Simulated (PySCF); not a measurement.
```yaml
atoms:
  - { symbol: C, position_ang: [-2.2296, -0.6194, -0.5681] }
  - { symbol: C, position_ang: [-0.9582, -0.1688, 0.1538] }
  - { symbol: C, position_ang: [-1.0734, 1.3148, 0.5053] }
  - { symbol: C, position_ang: [-0.7530, -1.0165, 1.4128] }
  - { symbol: N, position_ang: [0.1679, -0.3873, -0.7428] }
  - { symbol: N, position_ang: [0.0034, -1.1330, -1.8270] }
  - { symbol: N, position_ang: [1.1187, -1.2359, -2.4470] }
  - { symbol: C, position_ang: [2.0469, -0.5535, -1.7665] }
  - { symbol: C, position_ang: [1.4640, 0.0152, -0.6416] }
  - { symbol: Si, position_ang: [2.3688, 1.0813, 0.5986] }
  - { symbol: H, position_ang: [-2.3755, -0.0394, -1.4752] }
  - { symbol: H, position_ang: [-2.1587, -1.6663, -0.8462] }
  - { symbol: H, position_ang: [-3.0884, -0.4810, 0.0832] }
  - { symbol: H, position_ang: [-2.0130, 1.4902, 1.0229] }
  - { symbol: H, position_ang: [-1.0598, 1.9200, -0.3986] }
  - { symbol: H, position_ang: [-0.2621, 1.6346, 1.1528] }
  - { symbol: H, position_ang: [-1.5983, -0.8930, 2.0844] }
  - { symbol: H, position_ang: [-0.6728, -2.0675, 1.1444] }
  - { symbol: H, position_ang: [0.1523, -0.7212, 1.9362] }
  - { symbol: H, position_ang: [3.0637, -0.4972, -2.0973] }
  - { symbol: H, position_ang: [2.0434, 0.6858, 1.9738] }
  - { symbol: H, position_ang: [2.0141, 2.4881, 0.3926] }
  - { symbol: H, position_ang: [3.7948, 0.8768, 0.3594] }
```

Geometry: GFN2-xTB.

Level of theory: PBE0/pcSseg-1, SCF density, gas phase, non-relativistic (PySCF).

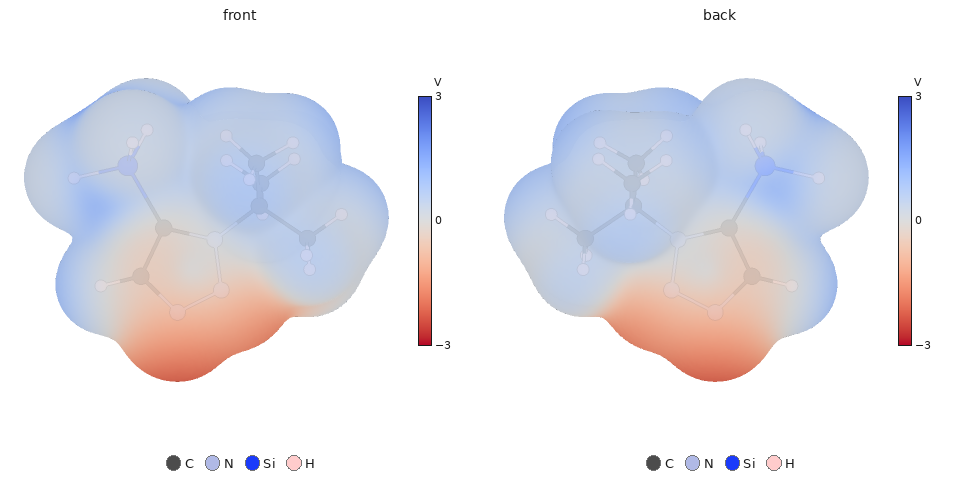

C₆H₁₃N₃Si. The electrostatic potential painted on the density surface at 0.002 e/bohr³, seen from the front and from behind; red is negative and blue positive.

Which sites attract a positive test charge, and which a negative one?

Answer. A positive charge is drawn to the negative regions and a negative charge to the positive ones. The most negative region (about −2.1 V) lies over N7, the most positive (about +1.4 V) over Si10. N7 is a likely acceptor of a hydrogen bond.

How polar is the molecule by this calculation?

Answer. Its dipole moment is 4.17 D.

Timing: the PBE0/pcSseg-1 NMR shielding run behind this (23 atoms in its input) took 4 min of wall time on one thread (processor not recorded).
